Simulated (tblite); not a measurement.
Polarizability calculation of C2H3FSSi

The run: polarizability calculation of C2H3FSSi. Method and program: GFN1-xTB, R-SCC (tblite 0.8.0).

The geometry comes from this level: GFN2-xTB.

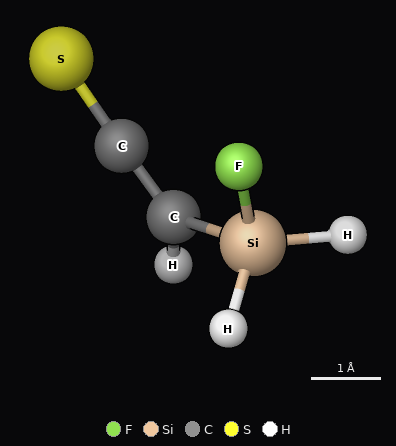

Fig. 1: The structure as given in the input (ball-and-stick view, seen at a tilt). Bond lengths as drawn: C–C 1.29 Å, C–H 1.08 Å, C–S 1.56 Å, C–Si 1.88 Å, F–Si 1.61 Å and H–Si 1.46 Å.

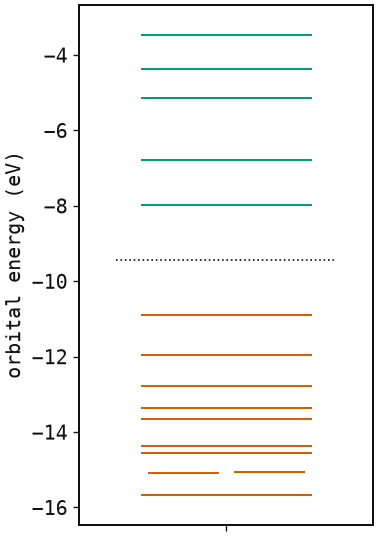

Fig. 2: Orbital energies near the frontier; the dotted line parts filled from empty levels, and levels within 0.02 eV of each other stand side by side. Highest filled −10.89 eV, lowest empty −7.98 eV, 2.91 eV apart.

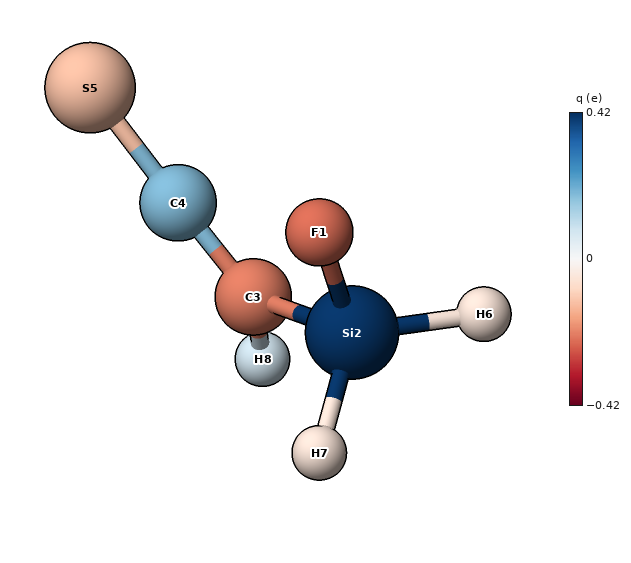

Fig. 3: Mulliken charges, as the colour of each atom (ball-and-stick view, seen at a tilt; atoms are numbered from 1 in the order of the input). By element: F −0.23, Si +0.40, C −0.21 to +0.18, S −0.12 and H −0.05 to +0.08 e.

The input that produced these results follows, with the program's output.

**Input file (calc.py)**
```python
"""GFN1-xTB finite-field polarizability"""
import json
import numpy as np
from tblite.interface import Calculator
from tblite.library import ffi
from tblite.interface import symbols_to_numbers

symbols = list(map(str, np.loadtxt("input.xyz", skiprows=2, usecols=0, dtype=str, ndmin=1)))
numbers = np.array(symbols_to_numbers(symbols))
positions = np.loadtxt("input.xyz", skiprows=2, usecols=(1, 2, 3), ndmin=2) / 0.52917721

def dipole(field):
    xtb = Calculator("GFN1-xTB", numbers, positions, charge=0, uhf=0)
    xtb.set("verbosity", 0)
    xtb.set("accuracy", 0.01)
    xtb.add("electric-field", ffi.new("double[3]", list(field)))
    return xtb.singlepoint()

F = 0.001  # field step, atomic units
wfn = dipole([0.0, 0.0, 0.0])
alpha = np.array([(dipole(F * v).get('dipole') - dipole(-F * v).get('dipole')) / (2 * F) for v in np.eye(3)])
print(f"E = {wfn.get('energy'):.8f} Eh")
print("polarizability tensor (bohr^3)")
for row in alpha:
    print("".join(f"{v:12.4f}" for v in row))
w = np.linalg.eigvalsh((alpha + alpha.T) / 2)
print("principal values", np.round(w, 3), " isotropic %.3f" % w.mean())
out = {k: np.asarray(wfn.get(k)).tolist() for k in ("energy", "gradient", "charges", "dipole", "orbital-energies", "orbital-occupations")}
out.update(symbols=symbols, positions=(positions * 0.529177210903).tolist(), alpha=alpha.tolist())
json.dump(out, open("results.json", "w"))
```

**File input.xyz**
```
8

F     -1.253920    -0.326960     1.463900
Si     0.267060     0.041160     1.106290
C      0.429860     0.092500    -0.766640
C     -0.572580    -0.090000    -1.563850
S     -1.833740    -0.323980    -2.443310
H      0.486020     1.354760     1.693630
H      1.064030    -1.038480     1.669340
H      1.413270     0.291000    -1.159350
```

Command:
```bash
python calc.py
```

**Log**
```
E = -16.56813962 Eh
polarizability tensor (bohr^3)
     75.4108      6.7514     27.4013
      6.7514     40.4268      4.7936
     27.4024      4.7938     79.7007
principal values [ 39.164  50.331 106.043]  isotropic 65.179
```

**Summary**

```csv
quantity,value
outcome,converged
total energy,−16.568140 hartree
basis functions,36
largest force,1.212 eV/Å
HOMO,−10.89 eV
LUMO,−7.98 eV
dipole moment,2.28 D
hardware,"1 thread of Intel Xeon @ 2.50GHz (Skylake/Cascade Lake), 189 GiB of memory available, shared host"
wall time,0.51 s
peak memory,0.067 GiB
```
